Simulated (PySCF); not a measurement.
CH₃F₃OSi₂: EPR calculation

CH₃F₃OSi₂, multiplicity 3, computed with UKS B3LYP, IGLO-III on C F O Si, pcH-1 on H, non-relativistic, mean-field spin-orbit, GIAO (PySCF 2.14.0).

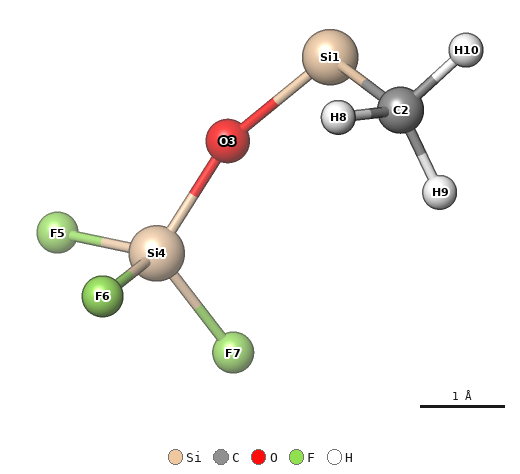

**Figure 1.** The structure as given in the input (ball-and-stick view, seen at a tilt; atoms are numbered from 1 in the order of the input). Bond lengths as drawn: C–H 1.10 Å, C–Si 1.90 Å, F–Si 1.59 to 1.60 Å and O–Si 1.60 to 1.68 Å.

## The input
```
{"job": {"kind": "epr"}, "charge": 0, "multiplicity": 3}
Si    -1.044724     1.249773     0.363804
C     -2.068663    -0.037941    -0.577030
O      0.582265     0.858810     0.526030
Si     1.895923    -0.052440     0.592038
F      3.174764     0.818575     0.969479
F      2.173368    -0.754030    -0.815037
F      1.754484    -1.210558     1.681183
H     -1.676768    -0.155078    -1.599126
H     -2.032739    -1.002266    -0.046860
H     -3.112170     0.304495    -0.627690
```

The first line tells a small driver script what to run in PySCF; the rest is the geometry in Å.

Command:
```bash
OMP_NUM_THREADS=1 python <driver script> task.json out
```

## Log
```
UKS, coarse grid
  cycle   1  E = -993.86531232  |g| = 8.80e-01
  cycle   2  E = -993.43164788  |g| = 1.45e+00
  cycle   3  E = -994.09976115  |g| = 1.46e-01
  cycle   4  E = -994.10645779  |g| = 7.02e-02
  cycle   5  E = -994.10804777  |g| = 1.06e-02
  cycle   6  E = -994.10809246  |g| = 3.28e-03
  cycle   7  E = -994.10810127  |g| = 1.99e-03
  cycle   8  E = -994.10810409  |g| = 4.53e-04
UKS, final grid
  cycle   1  E = -994.10812630  |g| = 5.25e-04
  cycle   2  E = -994.10812618  |g| = 8.31e-04
  cycle   3  E = -994.10812642  |g| = 9.53e-05
  cycle   4  E = -994.10812643  |g| = 4.44e-05
  cycle   5  E = -994.10812643  |g| = 2.30e-05
E = -994.10812643 Eh   <S^2> = 2.0020 (exact 2.0000)
g shifts (ppm)      1          2          3
  rmc          -157       -157       -157
  gc             31         34         55
  oz_so       -2472       -511       -393
  total       -2599       -634       -495
hyperfine (MHz)  atom isotope    a_iso     a_fc   dipolar eigenvalues
    0  29Si    -587.29    -588.90    -75.37     -6.01     81.38
    1   13C      58.74      58.75    -10.27     -9.08     19.36
    2   17O     -43.83     -43.82     -5.72     -3.04      8.76
    3  29Si     -15.23     -15.27     -1.87      0.15      1.71
    4   19F      -0.26      -0.23     -1.12     -0.11      1.23
    5   19F       6.40       6.39     -3.53     -3.10      6.64
    6   19F       5.86       5.85     -3.00     -2.75      5.75
    7    1H      32.26      32.26     -6.47     -0.55      7.02
    8    1H      32.13      32.13     -6.47     -0.53      7.00
    9    1H      -7.89      -7.89     -5.90     -2.66      8.56
zero-field splitting (cm-1)  D = -0.2517  E = -0.0494  (spin-spin -0.1890, spin-orbit -0.4274)
```

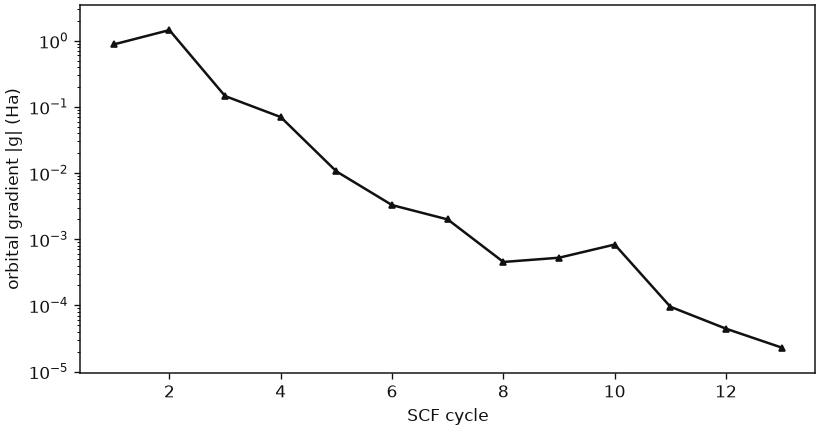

**Figure 2.** Convergence of the self-consistent field: orbital gradient |g| against the SCF cycle. All cycles printed in the log are drawn one after another.

## Results in brief

```json
{"quantity": "outcome", "value": "converged"}
{"quantity": "total energy", "value": "−994.108126 hartree"}
{"quantity": "⟨S²⟩", "value": "2.002"}
{"quantity": "isotropic g", "value": "2.0011"}
{"quantity": "hardware", "value": "1 CPU thread, shared host"}
{"quantity": "wall time", "value": "2 min"}
{"quantity": "peak memory", "value": "0.98 GiB"}
```

Hardware: one thread of Intel Xeon Platinum 8488C. The machine was shared with other jobs.
